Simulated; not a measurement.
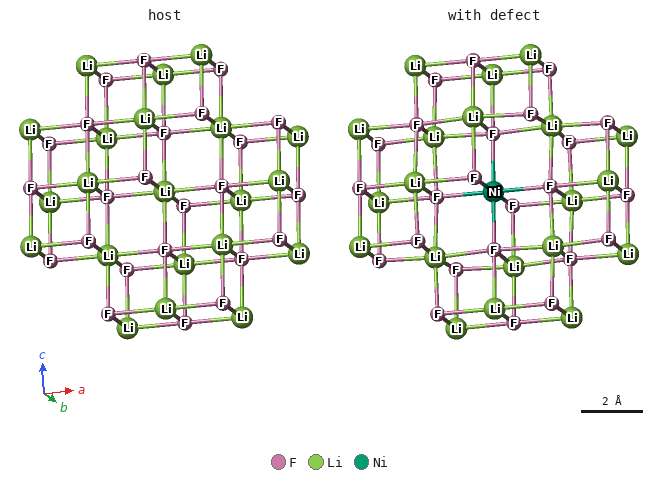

Left: perfect LiF. Right: the same region with one point defect, after relaxing the atoms in a supercell of 64 sites. The picture is a ball-and-stick view of the atoms within 5.4 Å of one point, in a slice 4.2 Å thick across the line of sight, seen from a free direction.

The calculation used DFT, PBEsol, PAW, plane waves. Set-up: plane-wave cutoff 420 eV; k-point mesh 1 × 1 × 1; mesh shifted by (0.25, 0.25, 0.25); no spin polarisation. Fermi-Dirac smearing of 0.01 eV. A uniform background neutralises the charged cell. The axes drawn are those of the host's conventional cell.

### What kind of defect was made?

A lithium atom is replaced by nickel.

The charge state of the cell is +1.

### What does the relaxation do around it?

In the host the Li atom has 6 F at 2.00 Å; the Ni atom ends with 6 F at 1.99 Å. Of the host's atoms, a lithium atom moves furthest from its site, by 0.08 Å.

Limits of the set-up: the periodic images lie only 8.0 Å apart, so the values are limited by the cell's size; the cell is charged, on a uniform background, and energies carry no finite-size correction.

Cost: a run of the PBEsol relaxation behind this (64 atoms in its input) took 23 s on 7 threads of Arm Neoverse V2. Launch command: `dft run in.yaml --threads 7 --pin off --max-ram 13300MiB --runs-dir r --events-out ev --progress --plain`. The machine was shared, and the program was a development build.
